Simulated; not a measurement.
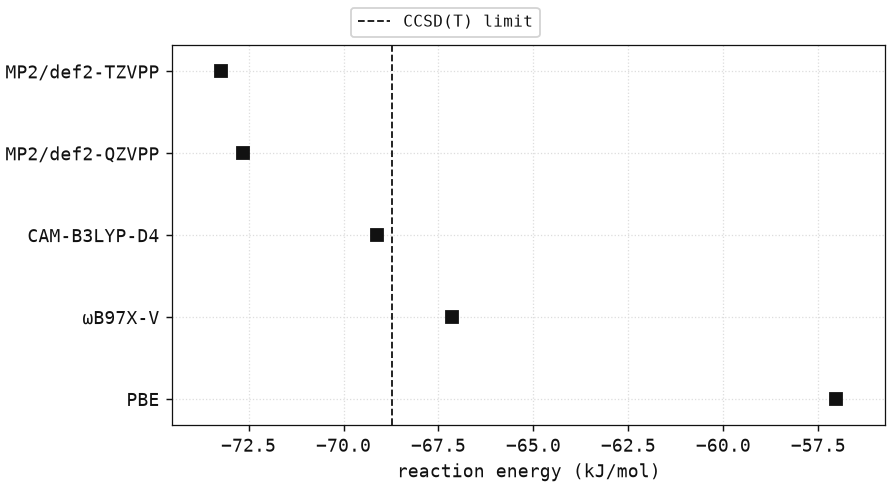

Electronic reaction energy of CH₄BFOSi (FC1([SiH3])BO1) + SiNH₅ (N[SiH3]) → Si₂NH₇ ([SiH3]N[SiH3]) + CH₂BFO (FC1BO1) (SMILES in brackets) at several levels (functionals in def2-TZVPP unless a basis is named), isolated molecules at PBE0-D4 triple-zeta geometries, minima by their frequencies, no zero-point or thermal terms. The line is frozen-core CCSD(T) at the basis limit (MP2 extrapolated from triple and quadruple zeta, plus CCSD(T) less MP2 in a smaller set). No dispersion term is added to PBE. The distance of MP2/def2-TZVPP and MP2/def2-QZVPP to the limit includes basis error.

Which level comes closest to the line (CCSD(T) limit), and which misses most?

Answer. Closest CAM-B3LYP-D4 (−69.1 kJ/mol), against −68.7 kJ/mol; farthest PBE (−57.0 kJ/mol).

What range do the values span, the line included?

Answer. From −73.2 kJ/mol (MP2/def2-TZVPP) to −57.0 kJ/mol (PBE).
